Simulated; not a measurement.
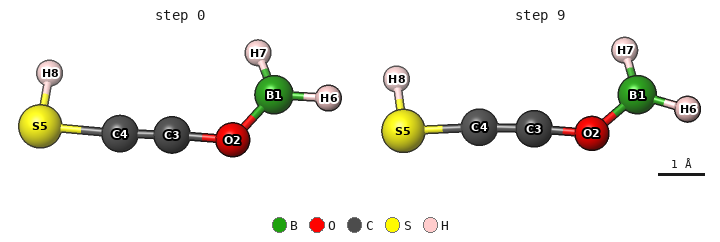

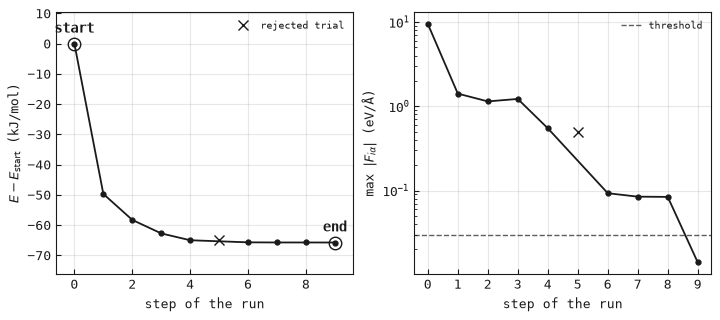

First and last geometry of a relaxation of C₂H₃BOS (coarse preliminary run), with the history of the run. Style: ball-and-stick. Shown at a tilt.

The start comes from a force field.

These are results of an electronic-structure code, RKS PBE-D4/def2-SVP, not measurements. Set-up: force threshold 0.03 eV/Å; at most 200 steps.

Did the run converge, and what did it change?

Answer. It converged. H8 moves most after the best rigid fit: 0.32 Å. By element the largest moves are H 0.32 Å, C 0.18 Å, O 0.17 Å, S 0.14 Å, B 0.08 Å. Near-neighbour distances that change, for instance: C4–S5 1.810 → 1.693 Å, O2–C3 1.376 → 1.304 Å, C3–C4 1.157 → 1.227 Å, B1–O2 1.429 → 1.378 Å. Bond angles that change, for instance: H6–B1–H7 114.6° → 125.9°, O2–B1–H6 123.0° → 114.7°, B1–O2–C3 120.2° → 127.6°. After 8 accepted moves (9 points after the start) the energy has fallen by 65.7 kJ/mol. The largest force component goes from 9.5 to 0.014 eV/Å. The line search rejected the trial step at point 5 of the run, counted from 0. The run took of the order of 50 core-seconds on a shared host.
